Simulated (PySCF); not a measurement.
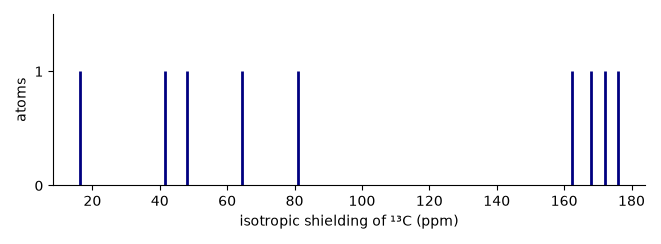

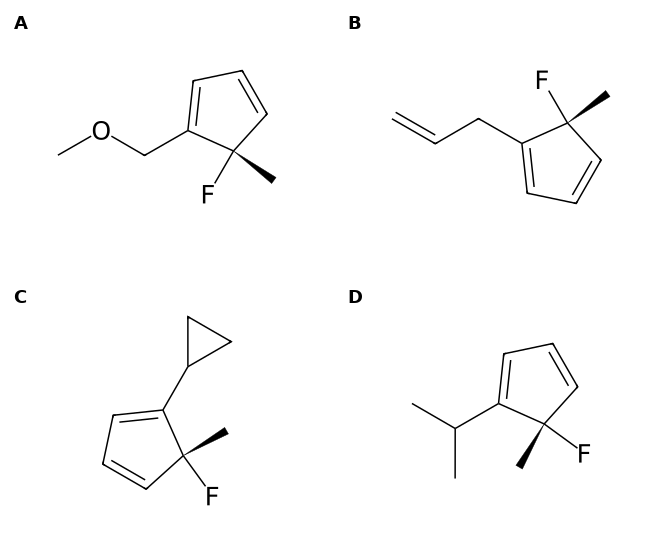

The sticks are computed shieldings of one of the molecules, for one fixed geometry (GFN2-xTB) with near-equal lines merged to their mean. Low shielding means a high chemical shift. Method: GIAO PBE0/pcSseg-1 NMR shielding, non-relativistic, gas phase (PySCF 2.14.0).

> Match the spectrum to a structure.

C, `C[C@@]1(F)C=CC=C1C1CC1`. Its 9 C atoms give lines at 16.3, 41.6, 48.0, 64.5, 81.0, 162.4, 168.0, 172.2, 175.9 ppm.

Time and hardware: 4 timed runs behind this (PBE0/pcSseg-1 NMR shielding; inputs of 21 to 23 atoms) needed 36 to 51 s of wall time each, on one thread of Arm Neoverse V2. The hosts were shared, so the times are rough.
